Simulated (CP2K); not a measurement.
# Ethyl trifluoroacetate: bond lengths and angles

Ethyl trifluoroacetate (C₄H₅F₃O₂), its geometry optimised with PBE in CP2K. Hydrogen atoms carry no label.

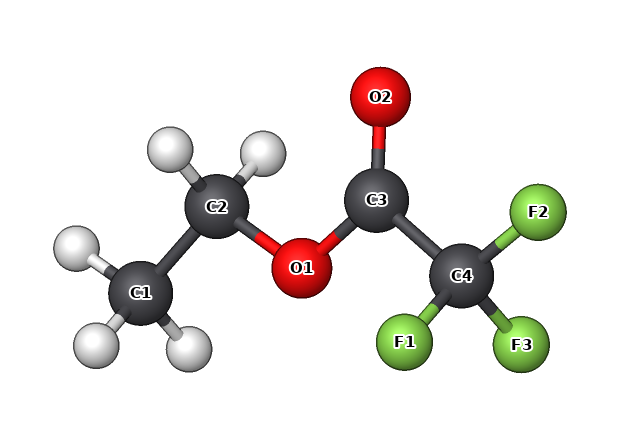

The atoms other than hydrogen don't lie in one plane. Among the bonds without hydrogen the shortest is a C–O bond with 1.215 Å, the longest a C–C bond with 1.559 Å. The four neighbours of C4 form a tetrahedron.

| bond | length (Å) |
| --- | --- |
| C1–C2 | 1.511 |
| C2–O1 | 1.475 |
| O1–C3 | 1.349 |
| C3–O2 | 1.215 |
| C3–C4 | 1.559 |
| C4–F1 | 1.369 |
| C4–F2 | 1.351 |
| C4–F3 | 1.365 |

```
   angle  degrees
C1–C2–O1    108.0
C2–O1–C3    114.2
O1–C3–O2    127.6
O1–C3–C4    108.9
O2–C3–C4    123.4
C3–C4–F1    110.3
C3–C4–F2    111.6
C3–C4–F3    110.4
F1–C4–F2    108.3
F1–C4–F3    109.0
F2–C4–F3    107.2
```

The run (CP2K, relaxation, PBE, C4H5F3O2, 14 atoms, basis TZV2P-MOLOPT) took 10 min on 2 threads of Arm Neoverse V1, shared host.
